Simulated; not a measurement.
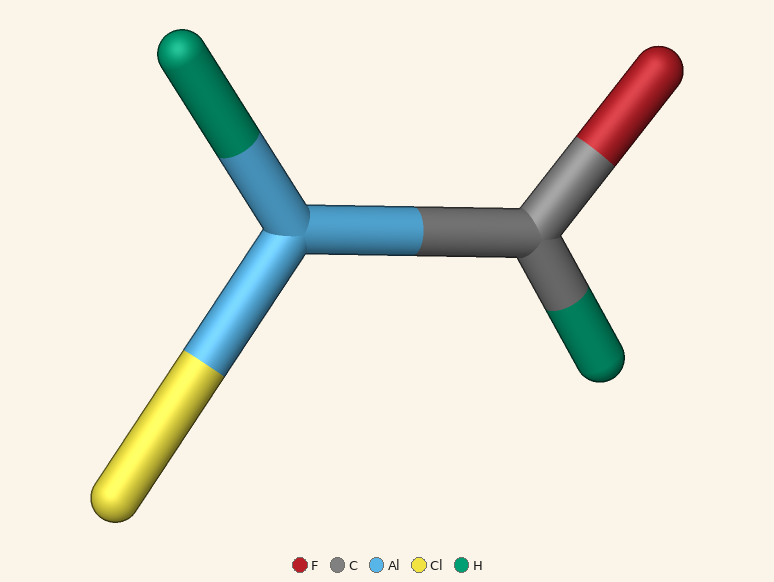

Charge −1, singlet. The geometry was computed by an optimisation with PBE0-D4/def2-TZVPD. No frequency run is at hand to confirm it as a minimum. Properties computed with RHF-CCSD(T), frozen core/def2-TZVPPD.

What is the T1 diagnostic?

0.015.

Cost: the CCSD(T)/def2-TZVPPD run behind this (6 atoms in its input) took 55 s of wall time on 2 threads of Intel Xeon Platinum 8375C. The host was shared with other jobs. The program was a development build.
